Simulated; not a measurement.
Single-point calculation of Cs2SrAgBr6 (charge +1) (part 2 of 2)

The same run, continued: Cs2SrAgBr6 (10 atoms in the cell, total charge +1); DFT, r2SCAN, plane waves, PAW, no spin polarisation; cutoff 420 eV, 3×3×3 k-mesh, Fermi–Dirac smearing of 0.1193 eV. The structure is a generated one, with these elements put on the sites of a known structure type; it need not be a known phase.

Geometry of the input (Å; fractional positions):
```
0.0000  5.6103  5.6103
5.6103  0.0000  5.6103
5.6103  5.6103  0.0000
Sr 0.0000  0.0000  0.0000
Ag 0.5000  0.5000  0.5000
Cs 0.2500  0.2500  0.2500
Cs 0.7500  0.7500  0.7500
Br 0.2506  0.7494  0.2505
Br 0.2506  0.7494  0.7494
Br 0.7494  0.2506  0.7494
Br 0.7494  0.2506  0.2505
Br 0.2506  0.2506  0.7494
Br 0.7494  0.7494  0.2505
```

## File rho_z.tsv
```
# z_ang	rho[e/angstrom^3]
# format = dft-planar-average/11
# lattice	0.000000000	5.610278000	5.610278000
# lattice	5.610278000	0.000000000	5.610278000
# lattice	5.610278000	5.610278000	0.000000000
# sites	10
# site	38	0.000000000	0.000000000	0.000000000
# site	47	5.610278000	5.610278000	5.610278000
# site	55	2.805139000	2.805139000	2.805139000
# site	55	8.415417000	8.415417000	8.415417000
# site	35	5.610278000	2.811310306	5.610278000
# site	35	8.409245694	5.610278000	5.610278000
# site	35	5.610278000	8.409245694	5.610278000
# site	35	2.811310306	5.610278000	5.610278000
# site	35	5.610278000	5.610278000	2.811310306
# site	35	5.610278000	5.610278000	8.409245694
0.000000	1.454861e-1
0.146928	1.469666e-1
0.293857	1.503540e-1
0.440785	1.540144e-1
0.587713	1.585425e-1
0.734642	1.675702e-1
0.881570	1.853230e-1
1.028498	2.128160e-1
1.175427	2.457698e-1
1.322355	2.762631e-1
1.469284	2.975028e-1
1.616212	3.078961e-1
1.763140	3.108324e-1
1.910069	3.109603e-1
2.056997	3.109954e-1
2.203925	3.109454e-1
2.350854	3.081042e-1
2.497782	2.978856e-1
2.644710	2.768888e-1
2.791639	2.467078e-1
2.938567	2.158370e-1
3.085495	1.968675e-1
3.232424	1.996198e-1
3.379352	2.262778e-1
3.526281	2.708861e-1
3.673209	3.209034e-1
3.820137	3.604254e-1
3.967066	3.755002e-1
4.113994	3.604254e-1
4.260922	3.209034e-1
4.407851	2.708861e-1
4.554779	2.262778e-1
4.701707	1.996198e-1
4.848636	1.968675e-1
4.995564	2.158370e-1
5.142492	2.467078e-1
5.289421	2.768888e-1
5.436349	2.978856e-1
5.583278	3.081042e-1
5.730206	3.109454e-1
5.877134	3.109954e-1
6.024063	3.109603e-1
6.170991	3.108324e-1
6.317919	3.078961e-1
6.464848	2.975028e-1
6.611776	2.762631e-1
6.758704	2.457698e-1
6.905633	2.128160e-1
7.052561	1.853230e-1
7.199489	1.675702e-1
7.346418	1.585425e-1
7.493346	1.540144e-1
7.640275	1.503540e-1
7.787203	1.469666e-1
```

## File v_z.tsv
```
# z_ang	v_es[eV]	v_tot[eV]
# format = dft-planar-average/11
# xc	r2scan
# density_cutoff_ev	1680
# datasets	Sr=:simpson_from_first_knot:soft:shift=0	Ag=:simpson_from_first_knot:soft:shift=0	Cs=:simpson_from_first_knot:soft:shift=0	Br=:simpson_from_first_knot:soft:shift=0
# lattice	0.000000000	5.610278000	5.610278000
# lattice	5.610278000	0.000000000	5.610278000
# lattice	5.610278000	5.610278000	0.000000000
# sites	10
# site	38	0.000000000	0.000000000	0.000000000
# site	47	5.610278000	5.610278000	5.610278000
# site	55	2.805139000	2.805139000	2.805139000
# site	55	8.415417000	8.415417000	8.415417000
# site	35	5.610278000	2.811310306	5.610278000
# site	35	8.409245694	5.610278000	5.610278000
# site	35	5.610278000	8.409245694	5.610278000
# site	35	2.811310306	5.610278000	5.610278000
# site	35	5.610278000	5.610278000	2.811310306
# site	35	5.610278000	5.610278000	8.409245694
0.000000	3.554768e0	-2.510035e0
0.146928	3.673459e0	-2.528432e0
0.293857	3.993745e0	-2.501458e0
0.440785	4.420327e0	-2.401209e0
0.587713	4.795199e0	-2.402632e0
0.734642	4.962301e0	-2.658404e0
0.881570	4.747727e0	-3.331010e0
1.028498	3.968964e0	-4.609177e0
1.175427	2.662094e0	-6.417936e0
1.322355	1.107151e0	-8.468932e0
1.469284	-3.732464e-1	-1.049043e1
1.616212	-1.570743e0	-1.227236e1
1.763140	-2.387471e0	-1.359217e1
1.910069	-2.787101e0	-1.426897e1
2.056997	-2.758535e0	-1.425572e1
2.203925	-2.301607e0	-1.354857e1
2.350854	-1.426496e0	-1.219275e1
2.497782	-1.649536e-1	-1.037025e1
2.644710	1.387045e0	-8.276838e0
2.791639	3.005214e0	-6.131031e0
2.938567	4.389480e0	-4.225344e0
3.085495	5.331643e0	-2.776372e0
3.232424	5.843603e0	-1.800416e0
3.379352	6.102640e0	-1.123685e0
3.526281	6.223564e0	-6.379096e-1
3.673209	6.260044e0	-2.988937e-1
3.820137	6.266654e0	-1.844858e-2
3.967066	6.265794e0	1.153896e-1
4.113994	6.266654e0	-1.844858e-2
4.260922	6.260044e0	-2.988937e-1
4.407851	6.223564e0	-6.379096e-1
4.554779	6.102640e0	-1.123685e0
4.701707	5.843603e0	-1.800416e0
4.848636	5.331643e0	-2.776372e0
4.995564	4.389480e0	-4.225344e0
5.142492	3.005214e0	-6.131031e0
5.289421	1.387045e0	-8.276838e0
5.436349	-1.649536e-1	-1.037025e1
5.583278	-1.426496e0	-1.219275e1
5.730206	-2.301607e0	-1.354857e1
5.877134	-2.758535e0	-1.425572e1
6.024063	-2.787101e0	-1.426897e1
6.170991	-2.387471e0	-1.359217e1
6.317919	-1.570743e0	-1.227236e1
6.464848	-3.732464e-1	-1.049043e1
6.611776	1.107151e0	-8.468932e0
6.758704	2.662094e0	-6.417936e0
6.905633	3.968964e0	-4.609177e0
7.052561	4.747727e0	-3.331010e0
7.199489	4.962301e0	-2.658404e0
7.346418	4.795199e0	-2.402632e0
7.493346	4.420327e0	-2.401209e0
7.640275	3.993745e0	-2.501458e0
7.787203	3.673459e0	-2.528432e0
```

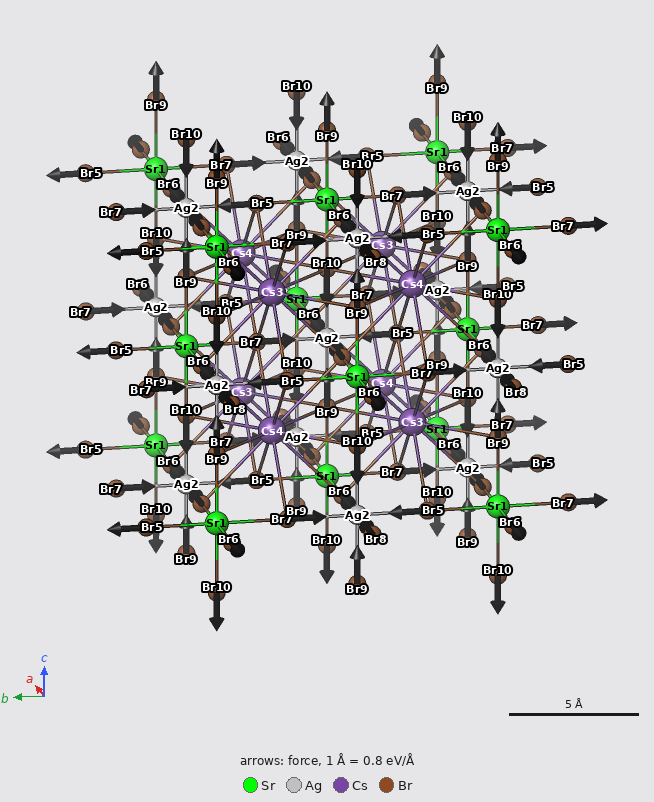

Figure 1. Forces on the atoms as black arrows (ball-and-stick view of the cell 4 times as large as that of the calculation, set on its symmetry axes, seen at an oblique angle; bonded neighbours outside the cell are drawn too; atoms are numbered from 1 in the order of the input). The largest act on all 6 Br atoms (1.27 eV/Å). The geometry is not a stationary point of this energy.

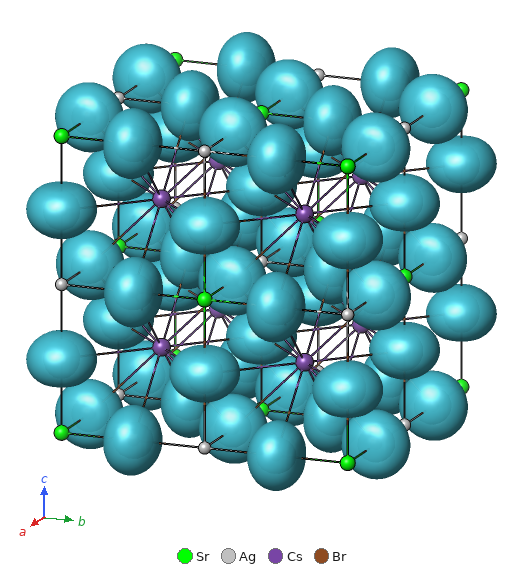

Figure 2. Isosurface of the electron localisation function at 0.8 (cyan), seen slightly off an axis. Core shells and regions of very low density are left out. Sticks mark near contacts. The outline is the cell set on symmetry axes. Along the contacts the grid gives the following. Ag–Br (2.80 Å): the ELF peaks at about 0.85 in the valence shell of Br, 0.9 Å from its nucleus, and drops to about 0.10 between the two atoms; no shared pair; the contact is polar. Sr–Br (2.81 Å): the ELF peaks at about 0.85 in the valence shell of Br, 0.9 Å from its nucleus, and drops to about 0.10 between the two atoms (a polar contact without a shared pair, in a metal). The fields are those of the smooth PAW valence density.

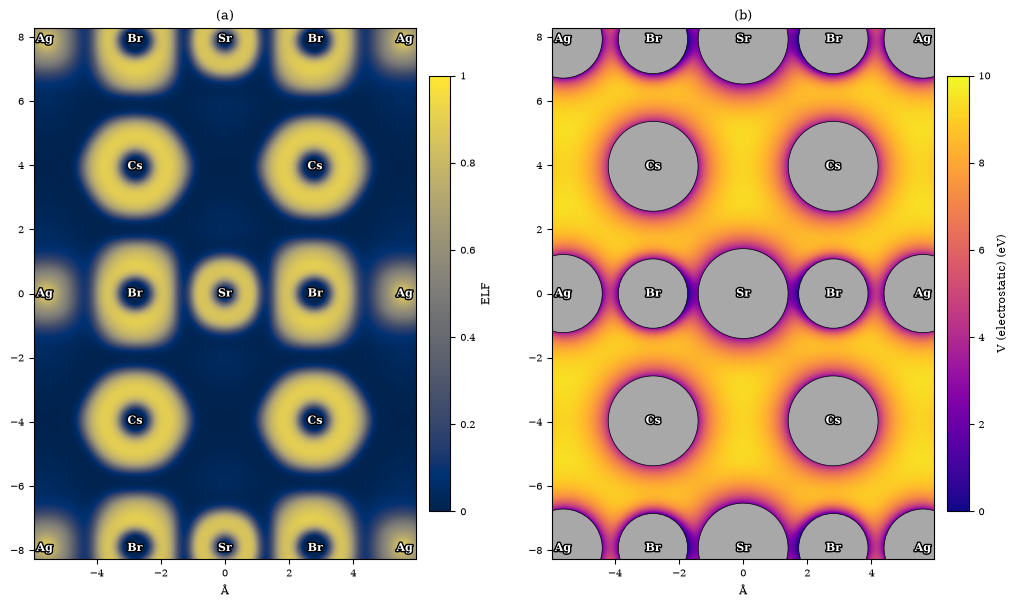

Figure 3. (a) electron localisation function; (b) electrostatic potential (local pseudopotential plus Hartree) felt by an electron on the (110) plane of the conventional cell. Grey discs, where drawn, cover atomic cores. The plane passes through Sr, Ag, Cs and Br nuclei. Ag–Br (2.80 Å): the ELF peaks at about 0.85 in the valence shell of Br, 0.9 Å from its nucleus, and drops to about 0.10 between the two atoms (a polar contact without a shared pair, in a metal). Sr–Br (2.81 Å): the ELF peaks at about 0.85 in the valence shell of Br, 0.9 Å from its nucleus, and drops to about 0.10 between the two atoms; no shared pair; the contact is polar. Cs–Br (3.97 Å): the ELF is about 0 at the midpoint (no shared pair; the contact is polar). The strong features right at Sr, Ag and Cs lie inside the PAW spheres (semicore, d or f shells) and say nothing about bonding. Outside the cores the potential energy rises away from the atoms and is highest about 2.1 Å from the nearest atoms; outside the discs it spans about 9 eV, and its zero is arbitrary.

## Key numbers

| quantity | value |
| --- | --- |
| outcome | converged |
| space group (tolerance 0.01 Å) | Fm-3m (225) |
| electrons treated | 88 |
| free energy | −39306.6652 eV |
| Fermi energy | 2.536 eV |
| pressure | 1.89 GPa |
| largest force (length of the vector) | 1.272 eV/Å |
| wall time | 12 s |
| peak memory | 1.3 GiB |

## Remarks

Settings chosen away from the usual ones: kpoints.mp_grid.shift set to [0.5, 0.5, 0.5] (from [0, 0, 0]); hamiltonian.xc set to r2scan (from pbe). Warnings of the run: the cutoff is below the recommended one; the k-point mesh lowers the symmetry that the run can use.
